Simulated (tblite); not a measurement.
# C2H3ClFSi− (SMILES C=C[Si-](F)Cl): GFN2-xTB

Aim: a geometry optimisation of C2H3ClFSi−. The job is set up through a Python script.

The calculation is run with tblite 0.8.0.

5 further runs of the same task are left out: 5 set aside as unsound or not needed.

**1. The system as given**

C2H3ClFSi− has 8 atoms, charge -1, and is taken as a singlet. SMILES: `C=C[Si-](F)Cl`. Geometry: relaxed at GFN2-xTB. This is one conformer, not always the lowest. The run starts from this shape.

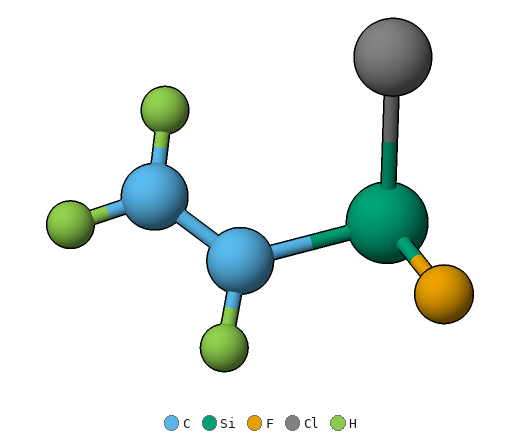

The structure, seen from a chosen angle (carbon blue, silicon teal, fluorine amber, chlorine grey, hydrogen green).

**2. A geometry optimisation at GFN2-xTB**

Input file molecule.xyz:

```xyz
8
start geometry
C      0.415330     1.200260     0.414760
C     -0.294380     0.088130     0.543630
Si    -0.964700    -0.953790    -0.885870
F     -0.816060    -2.465290    -0.137310
Cl     0.898890    -1.102110    -2.162180
H      0.636480     1.877910     1.236080
H      0.850410     1.472710    -0.535740
H     -0.725970    -0.117840     1.526620
```

Input file job.py:

```python
import json
import numpy as np
from tblite.interface import Calculator
from tblite.interface import symbols_to_numbers
from scipy.optimize import minimize

symbols = list(map(str, np.loadtxt("molecule.xyz", skiprows=2, usecols=0, dtype=str, ndmin=1)))
numbers = np.array(symbols_to_numbers(symbols))
positions = np.loadtxt("molecule.xyz", skiprows=2, usecols=(1, 2, 3), ndmin=2) / 0.52917721

calculator = Calculator("GFN2-xTB", numbers, positions, charge=-1, uhf=0)
calculator.set("verbosity", 0)
calculator.set("accuracy", 0.01)
last, frames, energies, grads = [None], [], [], []

def fun(x):
    calculator.update(x.reshape(-1, 3))
    last[0] = calculator.singlepoint(last[0])
    return float(last[0].get('energy')), last[0].get('gradient').ravel()

def show(x):
    e, g = fun(x)
    frames.append(x.reshape(-1, 3).tolist())
    energies.append(e)
    grads.append(g.reshape(-1, 3).tolist())
    print(f"{len(energies) - 1:4d} {e:16.9f} {np.abs(g).max():12.3e} {np.linalg.norm(g):12.3e}")

print("step      energy/Eh       max grad     grad norm")
show(positions.ravel())
opt = minimize(fun, positions.ravel(), jac=True, method="BFGS", callback=show, options={"gtol": 3e-05, "maxiter": 500})
print("converged:", opt.success, "-", opt.message)
fun(opt.x)
res = last[0]
final = opt.x.reshape(-1, 3)
print("final geometry (angstrom)")
for s, p in zip(symbols, final * 0.529177210903):
    print(f"{s:<2} {p[0]:12.6f} {p[1]:12.6f} {p[2]:12.6f}")
print(f"E(total): {res.get('energy') * 27.211386:.8f} eV")
eps = np.atleast_2d(res.get("orbital-energies")) * 27.211386
occ = np.atleast_2d(res.get("orbital-occupations"))
filled = occ.sum(axis=0) if eps.shape[0] == 1 else occ[0]
homo = np.nonzero(filled > 0.5)[0].max()
print("  MO   occupation   energy/eV")
for i in range(max(0, homo - 4), min(eps.shape[1], homo + 5)):
    print(f"{i + 1:4d} {filled[i]:10.4f} {eps[0, i]:12.4f}")
mu = res.get("dipole") * 2.541746
print(f"Dipole moment: {np.linalg.norm(mu):.4f} D, components " + " ".join(f"{c:.4f}" for c in mu))
q = res.get("charges")
print("Charges:", " ".join(f"{s}{i + 1}={c:+.4f}" for i, (s, c) in enumerate(zip(symbols, q))))
out = {k: np.asarray(res.get(k)).tolist() for k in ("energy", "gradient", "charges", "dipole", "orbital-energies", "orbital-occupations")}
out.update(symbols=symbols, positions=(positions * 0.529177210903).tolist(), final=final.tolist(), frames=frames, step_energies=energies, grads=grads, success=bool(opt.success))
json.dump(out, open("results.json", "w"))
```

On the command line:

```sh
$ python job.py
```

Output:

```text
step      energy/Eh       max grad     grad norm
   0    -17.049514294    2.468e-04    4.781e-04
   1    -17.049514446    1.144e-04    3.046e-04
   2    -17.049514592    1.519e-04    2.774e-04
   3    -17.049514735    1.067e-04    2.338e-04
   4    -17.049514793    7.005e-05    1.819e-04
   5    -17.049514847    6.725e-05    1.571e-04
   6    -17.049514889    6.665e-05    1.593e-04
   7    -17.049514929    7.349e-05    1.498e-04
   8    -17.049514961    5.393e-05    1.323e-04
   9    -17.049514991    5.691e-05    1.244e-04
  10    -17.049515017    5.095e-05    1.181e-04
  11    -17.049515037    4.671e-05    9.760e-05
  12    -17.049515049    3.544e-05    7.684e-05
  13    -17.049515059    3.578e-05    7.313e-05
  14    -17.049515069    3.508e-05    8.044e-05
  15    -17.049515080    3.005e-05    8.275e-05
  16    -17.049515090    2.809e-05    6.995e-05
converged: True - Optimization terminated successfully.
final geometry (angstrom)
C      0.415723     1.199957     0.414549
C     -0.295669     0.088778     0.544139
Si    -0.965494    -0.953458    -0.885646
F     -0.814211    -2.465056    -0.139006
Cl     0.898845    -1.102724    -2.161584
H      0.636951     1.877432     1.236172
H      0.850167     1.472069    -0.536356
H     -0.726312    -0.117018     1.527723
E(total): -463.94093623 eV
  MO   occupation   energy/eV
  11     2.0000      -6.5159
  12     2.0000      -6.1193
  13     2.0000      -6.0128
  14     2.0000      -5.8542
  15     2.0000      -3.6721
  16     0.0000      -1.3152
  17     0.0000       0.3830
  18     0.0000       1.0850
  19     0.0000       4.8409
Dipole moment: 8.0101 D, components -0.1542 5.4533 5.8651
Charges: C1=-0.0954 C2=-0.1282 Si3=+0.3584 F4=-0.3837 Cl5=-0.6410 H6=-0.0480 H7=-0.0142 H8=-0.0479
```

Run time: 1.5 s. Hardware: 1 thread of Intel Xeon at 2.50GHz (Skylake/Cascade Lake), shared host.

The path in brief:

```tsv
step	energy from the first frame kept (eV)	largest force (eV/Å)
0	0.0000	0.0161
1	0.0000	0.0068
2	0.0000	0.0078
3	0.0000	0.0062
4	0.0000	0.0048
5	0.0000	0.0042
6	0.0000	0.0040
7	0.0000	0.0040
8	0.0000	0.0037
9	0.0000	0.0032
10	0.0000	0.0029
11	0.0000	0.0028
12	0.0000	0.0021
13	0.0000	0.0019
14	0.0000	0.0021
15	0.0000	0.0021
16	0.0000	0.0020
```

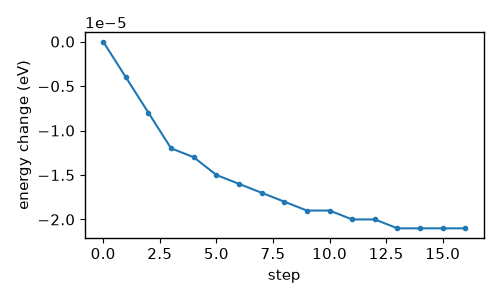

Energy along the run.

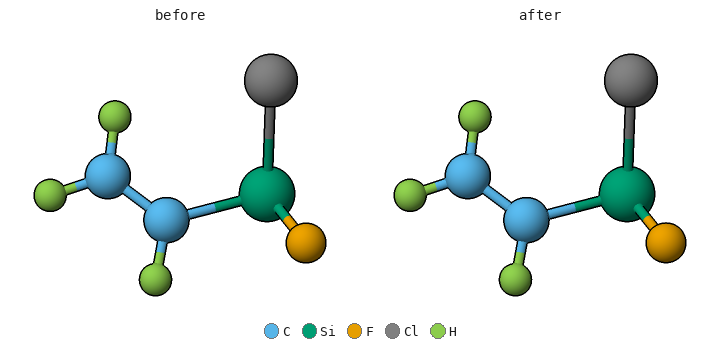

Before and after, at one scale.

After the run. Bond lengths: C1–C2 1.326 Å, C2–Si3 1.892 Å, Si3–F4 1.693 Å, Si3–Cl5 2.264 Å, C1–H6 1.088 Å, C1–H7 1.080 Å, C2–H8 1.093 Å. Angles: C1–C2–Si3 125.3°, C2–Si3–F4 97.3°, C2–Si3–Cl5 99.8°, F4–Si3–Cl5 96.7°, C1–C2–H8 117.2°, Si3–C2–H8 115.9°, C2–C1–H6 123.9°, C2–C1–H7 120.9°, H6–C1–H7 115.2°.

**3. Outcome**

At GFN2-xTB:

| quantity | value |
| --- | --- |
| total energy at the end | -17.04952 Eh |
| HOMO energy | -3.67 eV |
| LUMO energy | -1.32 eV |
| HOMO–LUMO gap | 2.36 eV |

At the final geometry: Bond lengths: C1–C2 1.326 Å, C2–Si3 1.892 Å, Si3–F4 1.693 Å, Si3–Cl5 2.264 Å, C1–H6 1.088 Å, C1–H7 1.080 Å, C2–H8 1.093 Å. Angles: C1–C2–Si3 125.3°, C2–Si3–F4 97.3°, C2–Si3–Cl5 99.8°, F4–Si3–Cl5 96.7°, C1–C2–H8 117.2°, Si3–C2–H8 115.9°, C2–C1–H6 123.9°, C2–C1–H7 120.9°, H6–C1–H7 115.2°. The optimisation took 16 steps and changed the energy by -0.000 eV. Mulliken charges run from -0.64 on Cl5 to +0.36 on Si3.
